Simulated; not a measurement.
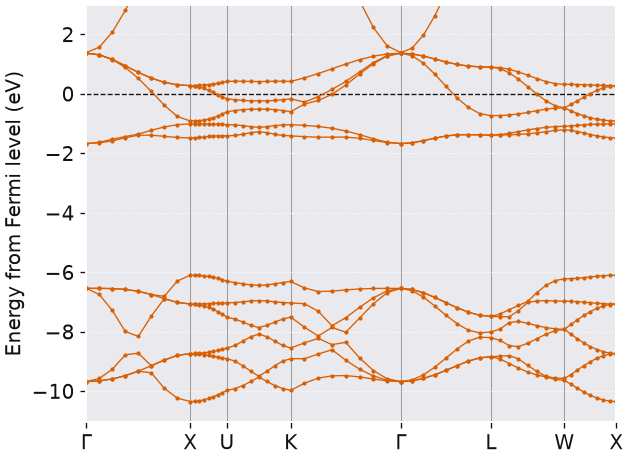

Simulated data, not a measurement (program: the program).

Band structure. Energies are counted from the Fermi level. The path runs straight from each named point to the next.

### What lattice type does the k path imply?

A face-centred cubic lattice: the path Γ–X–U–K–Γ–L–W–X runs through the special points of its Brillouin zone.

This input was run:

```
crystal:
  lattice:
    - [0.0, 2.512207, 2.512207]
    - [2.512207, 0.0, 2.512207]
    - [2.512207, 2.512207, 0.0]
  atoms:
    - { symbol: Ru, position: [0.0, 0.0, 0.0] }
    - { symbol: F, position: [0.25, 0.25, 0.25] }
    - { symbol: F, position: [0.75, 0.75, 0.75] }
  symmetry: { tolerance: 0.0003 }
kpoints:
  mp_grid: { grid: [12, 12, 12], shift: [0, 0, 0] }
  band_path:
    path:
      - [0.0, 0.0, 0.0]
      - [0.5, 0.0, 0.5]
      - [0.625, 0.25, 0.625]
      - [0.375, 0.375, 0.75]
      - [0.0, 0.0, 0.0]
      - [0.5, 0.5, 0.5]
      - [0.5, 0.25, 0.75]
      - [0.5, 0.0, 0.5]
    npoints: 8
magnetization:
  spin_polarized: false
scf:
  occupations: { method: fermi_dirac }
  lower_state_search: "off"
  max_iter: 200
hamiltonian:
  pseudopotentials: { kind: paw }
  xc: pbe
basis:
  ecutwfc: 420
  fft_grid_basis: typed
output:
  forces: true
  stress: true
  eigenvalues: true
  bader: true
  populations: true
  elf: true
  write_potential: true
  volumetric_format: npy
  dos:
    e_range: [-12, 8]
    de: 0.05
    projected: { site_lists: { F: [F], Ru: [Ru] } }
checkpoint:
  read: saved_state
```

### Metal, semiconductor or insulator?

A metal: 2 bands cross the Fermi level along this path.

### On which lines of the path do bands cross the Fermi level?

Bands cross the Fermi level on Γ–X, X–U, K–Γ, Γ–L, L–W and W–X, and not on U–K.

### Which levels at W lie nearest to the Fermi level?

At W the nearest levels lie 0.47 eV below and 0.32 eV above the Fermi level.

The structure was built from a prototype or by substitution, so it need not be a known phase. The cell is at 24 GPa in this functional.

The run behind this (3 atoms in its input) took 22 s of wall time on one thread (processor not recorded). The program was a development build.
